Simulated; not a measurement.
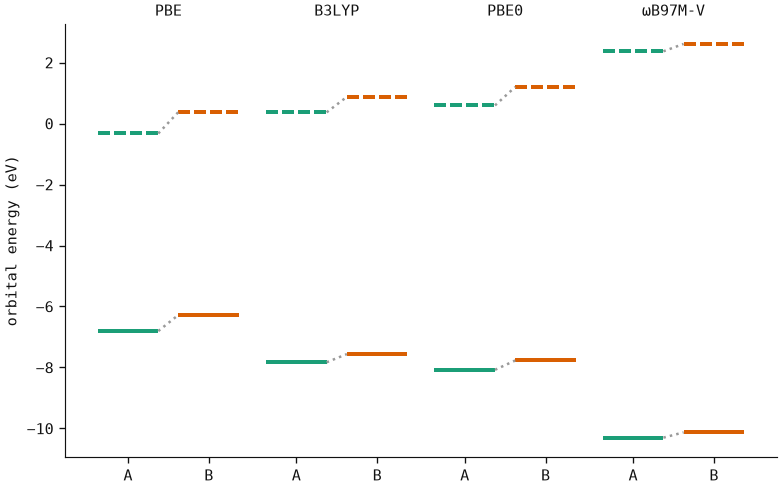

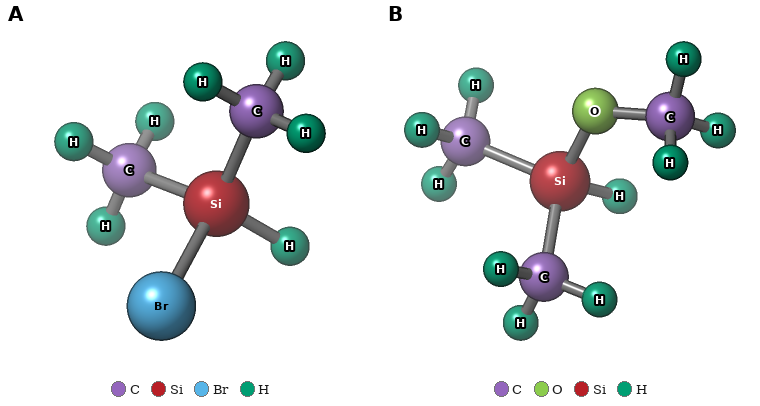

One change: A, C₂H₇BrSi (SMILES C[SiH](C)Br), becomes B, C₃H₁₀OSi (SMILES CO[SiH](C)C). Br on Si is replaced by CH₃O (bound through O). HOMO (solid) and LUMO (dashed) computed in def2-TZVPP at PBE0-D4/def2-TZVP geometries, both minima by their frequencies, gas phase. Empty levels above zero depend strongly on the basis.

Question: What does the change do to HOMO and LUMO?

Answer: PBE: the HOMO rises by 0.53 eV, the LUMO rises by 0.71 eV, and the separation goes from 6.48 to 6.66 eV. B3LYP: the HOMO rises by 0.27 eV, the LUMO rises by 0.51 eV, and the separation goes from 8.20 to 8.44 eV. PBE0: the HOMO rises by 0.31 eV, the LUMO rises by 0.61 eV, and the separation goes from 8.67 to 8.97 eV. ωB97M-V: the HOMO rises by 0.17 eV, the LUMO rises by 0.24 eV, and the separation goes from 12.67 to 12.74 eV.

Question: Do the functionals agree on the effect?

Answer: They agree on the direction for both levels; the HOMO shift lies between 0.17 and 0.53 eV and the LUMO shift between 0.24 and 0.71 eV, while the separations themselves differ by up to 6.2 eV between functionals.

Caveats: one conformer of each flexible molecule.
